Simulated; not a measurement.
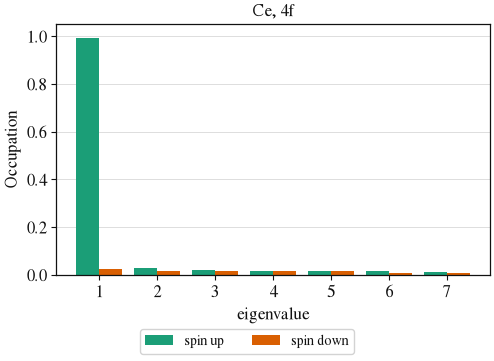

Eigenvalues of the local occupation matrix of the f shell (Löwdin-orthogonalised atomic projectors). System: CeClO, space group P4/nmm, 6 atoms in the cell, PbFCl type. Method: DFT r2SCAN+U, scalar-relativistic, plane waves, PAW, Ueff = 1 eV on Ce atom 1 f; Ueff = 1 eV on Ce atom 2 f, spin-polarised, 5×5×3 k mesh.

Counting eigenvalues over 0.6 as filled, Ce has 1 filled f state (f¹), 1 up and 0 down; the eigenvalues sum to 1.2.

The run may have settled in a state above the lowest, so this need not be the ground state. Start of the run: random orbitals: pairs, high filling. Such runs often end in metastable states, so this need not be the lowest one. The shell occupations typed at the start changed during the run. The occupations of the open shells lower the symmetry of the state.

Cost: the run behind this (6 atoms in its input) took 39 s (wall time) on 8 threads of Arm Neoverse V2, with a peak memory of 1.1 GiB. The host was shared with other jobs. The program was a development build.
